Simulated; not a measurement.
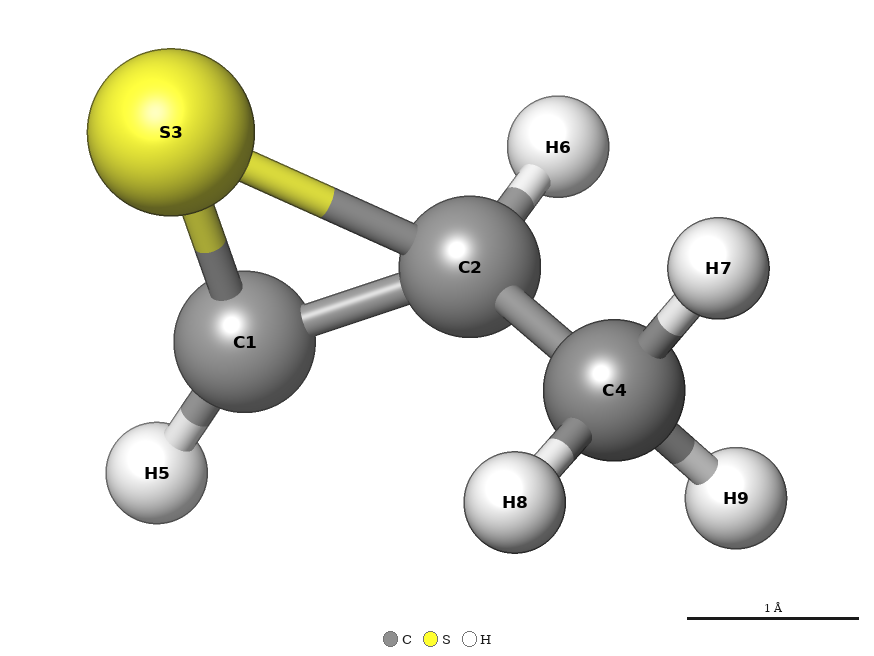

The view is orthographic, and the bar gives the scale. State: charge +1, singlet. The computed structure is the end point of a PBE-D4/def2-SVP optimisation. No frequency run is at hand to confirm it as a minimum.

Give an XYZ file in the frame of the picture: x to the right, y up, z towards the viewer, origin at the mean of the atomic positions.

```xyz
9
C3H5S
C   -1.29  -0.04  -0.76
C    0.03   0.40  -0.35
S   -1.72   1.19   0.22
C    0.87  -0.32   0.65
H   -1.80  -0.80  -1.36
H    0.55   1.11  -1.03
H    1.48   0.39   1.24
H    0.29  -0.98   1.32
H    1.59  -0.95   0.07
```

Time and hardware: the run behind this (9 atoms in its input) needed 40 s on 2 threads of Arm Neoverse V2. The host was shared with other jobs. The program was a development build.
